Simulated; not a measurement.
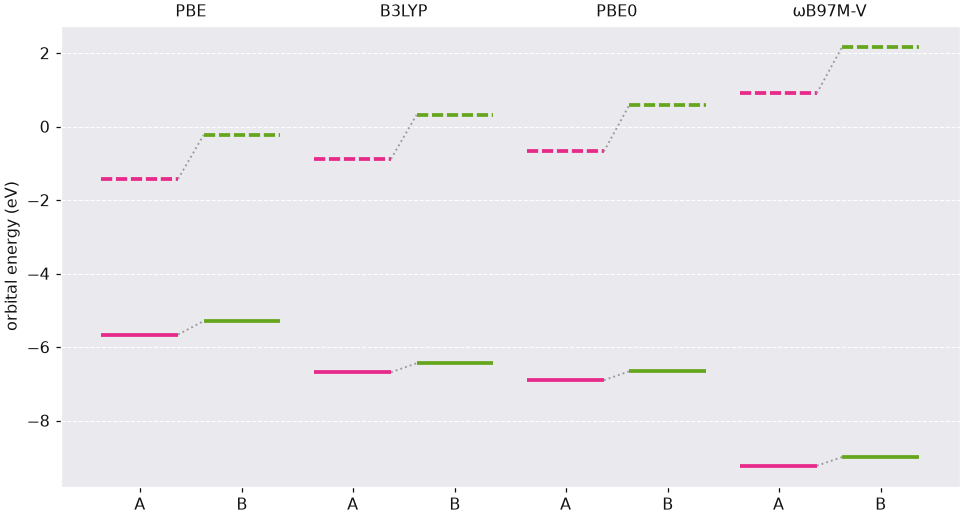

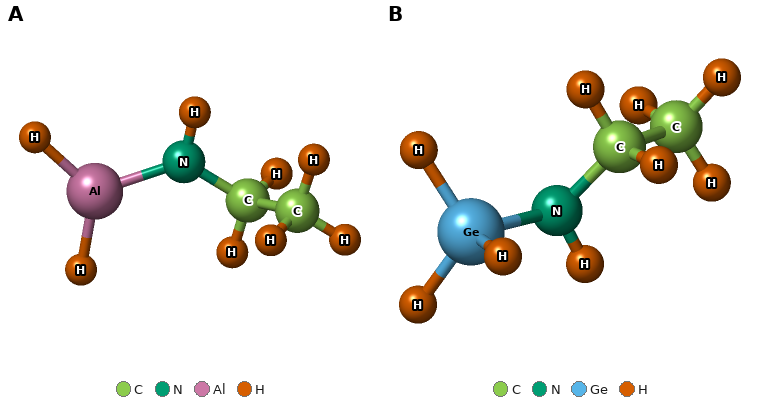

One change: A, C₂H₈AlN (SMILES CC[NH][AlH2]), becomes B, C₂H₉GeN (SMILES CC[NH][GeH3]). AlH₂ on N is replaced by GeH₃. HOMO (solid) and LUMO (dashed) computed in def2-TZVPP at PBE0-D4/def2-TZVP geometries, both minima by their frequencies, gas phase. Empty levels above zero depend strongly on the basis.

Q: What does the change do to HOMO and LUMO?

A: PBE: the HOMO rises by 0.37 eV, the LUMO rises by 1.20 eV, and the separation goes from 4.23 to 5.06 eV. B3LYP: the HOMO rises by 0.25 eV, the LUMO rises by 1.20 eV, and the separation goes from 5.80 to 6.76 eV. PBE0: the HOMO rises by 0.24 eV, the LUMO rises by 1.27 eV, and the separation goes from 6.22 to 7.25 eV. ωB97M-V: the HOMO rises by 0.24 eV, the LUMO rises by 1.27 eV, and the separation goes from 10.14 to 11.17 eV.

Q: Do the functionals agree on the effect?

A: They agree on the direction for both levels; the HOMO shift lies between 0.24 and 0.37 eV and the LUMO shift between 1.20 and 1.27 eV, while the separations themselves differ by up to 6.1 eV between functionals.

Caveats: one conformer of each flexible molecule.
